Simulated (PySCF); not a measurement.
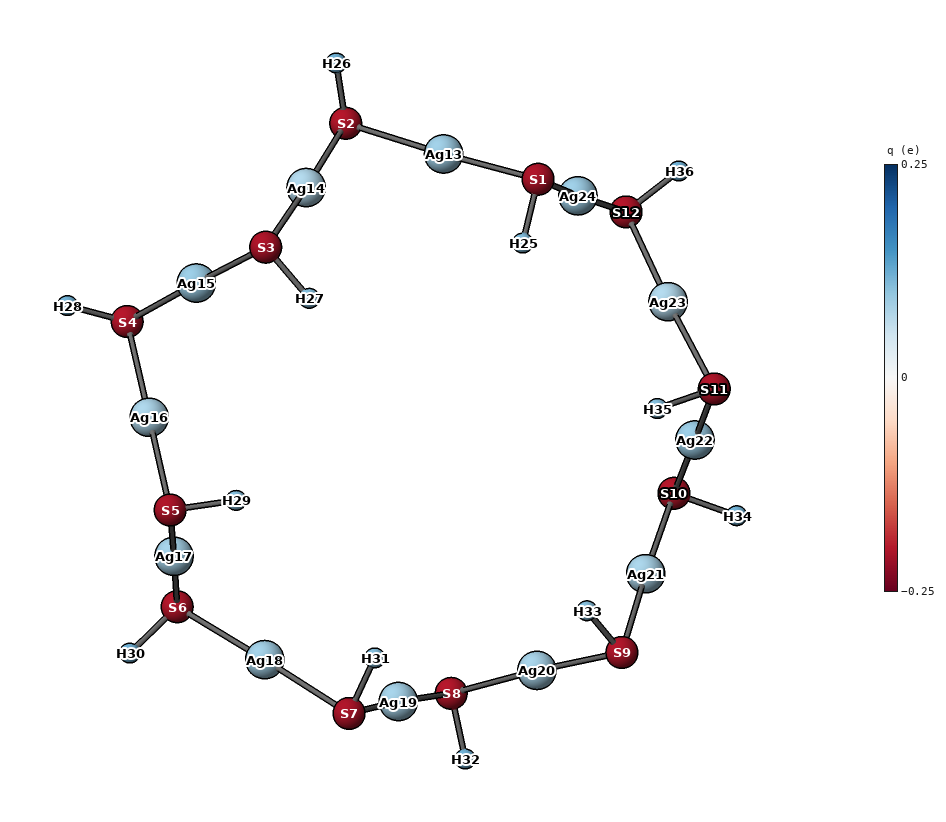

Atoms are coloured by their Mulliken charges. The species is neutral and a spin singlet. The computed structure is the end point of a GFN2-xTB optimisation. No frequency run is at hand to confirm it as a minimum. Properties computed with PBE0/def2-SVP, gas phase, core potentials on Ag (PySCF 2.14.0).

List the Mulliken charges.

```
atom  value (e)
  S1      −0.20
  S2      −0.20
  S3      −0.20
  S4      −0.20
  S5      −0.20
  S6      −0.20
  S7      −0.20
  S8      −0.20
  S9      −0.20
 S10      −0.20
 S11      −0.20
 S12      −0.20
Ag13       0.09
Ag14       0.08
Ag15       0.10
Ag16       0.08
Ag17       0.09
Ag18       0.09
Ag19       0.09
Ag20       0.09
Ag21       0.08
Ag22       0.10
Ag23       0.08
Ag24       0.09
 H25       0.11
 H26       0.12
 H27       0.11
 H28       0.12
 H29       0.11
 H30       0.12
 H31       0.11
 H32       0.12
 H33       0.11
 H34       0.12
 H35       0.11
 H36       0.12
```

Mulliken values depend strongly on the basis set and can even reverse the polarity of a bond. The geometry is semi-empirical. Around Ag such bond lengths and angles can be off by a tenth of an ångström or more and by several degrees, and values that hang on the shape move with them.

Time and hardware: the PySCF run behind this (36 atoms in its input) needed 78 s of wall time on 8 threads of Intel Xeon 6975P-C, with a peak memory of 6.3 GiB. The host was shared with other jobs.
